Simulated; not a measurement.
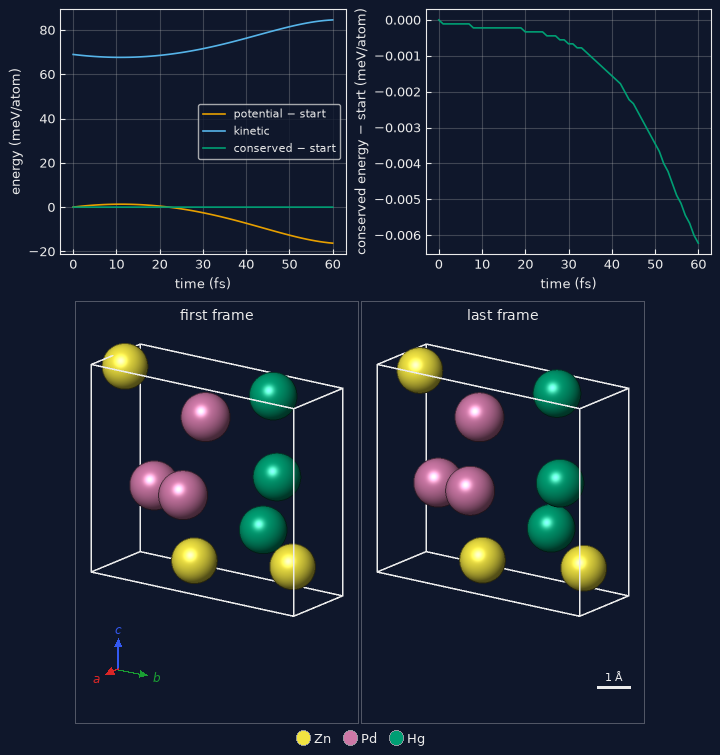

First-principles dynamics of an amorphous cell of composition ZnHgPd (9 atoms in the cell), 60 fs long. Style: spheres-only. Shown: the simulation cell, slightly off an axis.

All numbers below come from DFT, PAW plane waves, PBE. Set-up: plane-wave cutoff 420 eV; k-point mesh 3 × 3 × 3; Fermi-Dirac smearing 0.05 eV; Nosé-Hoover thermostat (NVT); set temperature 600 K; time step 1 fs.

### Check the integration.

The conserved quantity stays between −0.0062 and 0 meV per atom of its start. A straight-line fit has a slope that amounts to −0.0053 meV per atom over 60 fs (under 0.1 % of the mean kinetic energy), and the ripple about it is under 0.1 % of the kinetic energy's fluctuation. With a drift under 2 % and a ripple under 7 %, the integration is accurate. The mean temperature in the second half is 684 K (standard deviation 37 K). The potential energy still changes at the end, so equilibrium isn't shown. The potential energy in the second half lies on average 9.8 meV per atom below the first frame.

Limits of the set-up: the k-point mesh may be coarse for a cell with partly filled bands; the periodic images lie only 5.1 Å apart, so the values are limited by the cell's size.

The run took 7.9 min on 2 threads of Arm Neoverse V1, with other jobs on the host, peak memory 0.73 GiB.
